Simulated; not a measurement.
# Au₂S seen along its three axes

Au₂S, orthorhombic, space group Imm2 (No. 44), a = 4.026 Å, b = 6.790 Å and c = 4.706 Å. This is the relaxed structure, by PBE.

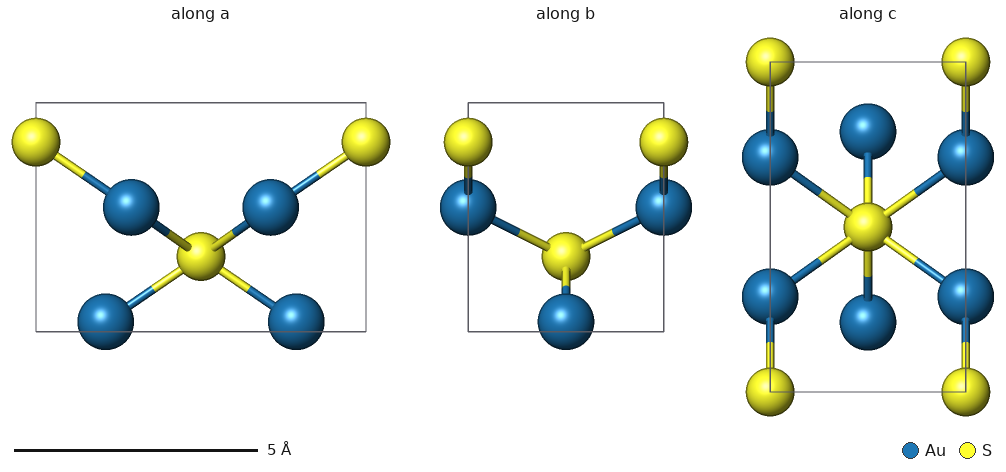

All three outlines are rectangles: b and c (6.79 by 4.71 Å) down a, a and c (4.03 by 4.71 Å) down b and a and b (4.03 by 6.79 Å) down c.

Atoms that lie behind one another merge in such a view: the 11 balls drawn show at 7 places down a, 6 places down b and 11 places down c.

This arrangement was built for the calculation; it isn't taken from a measured crystal.

The run (cell relaxation, PBE, Au2S, 3 atoms, k-mesh 12×12×12, cutoff 420 eV) took 26 s on 4 threads of Arm Neoverse V1, shared host.
